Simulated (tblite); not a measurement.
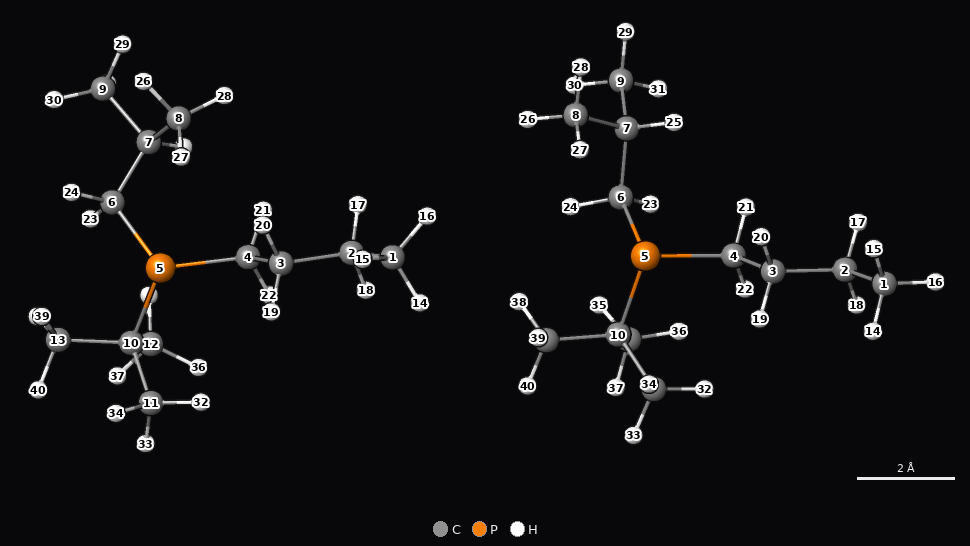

Two geometries of C₁₂H₂₇P, drawn at one scale. One is the start of a relaxation, the other its converged end. A ball-and-stick model, seen at a tilt.

Method: GFN2-xTB geometry optimisation, gas phase (tblite). 

> Which one is relaxed?

The right one is the relaxed one. The largest move after the best rigid fit is that of H28, 2.86 Å. By element the largest moves are H 2.86 Å, C 1.84 Å, P 0.31 Å. Among the contacts that change: C8–H26 1.130 → 1.088 Å, P5–C10 1.864 → 1.903 Å, C11–H33 1.121 → 1.090 Å, C4–P5 1.843 → 1.872 Å. Among the angles between lasting bonds that change: C4–P5–C6 115.5° → 97.3°, C4–P5–C10 113.7° → 102.3°, H27–C8–H28 116.2° → 108.7°. Groups turn about P5–C6 by about 60°, C1–C2 by about 50°, C7–C8 by about 40°. Over 276 geometry steps the energy falls by 44.4 kcal/mol. Cost: 4.6 s on 1 thread of Intel(R) Xeon(R) 6975P-C (shared host).
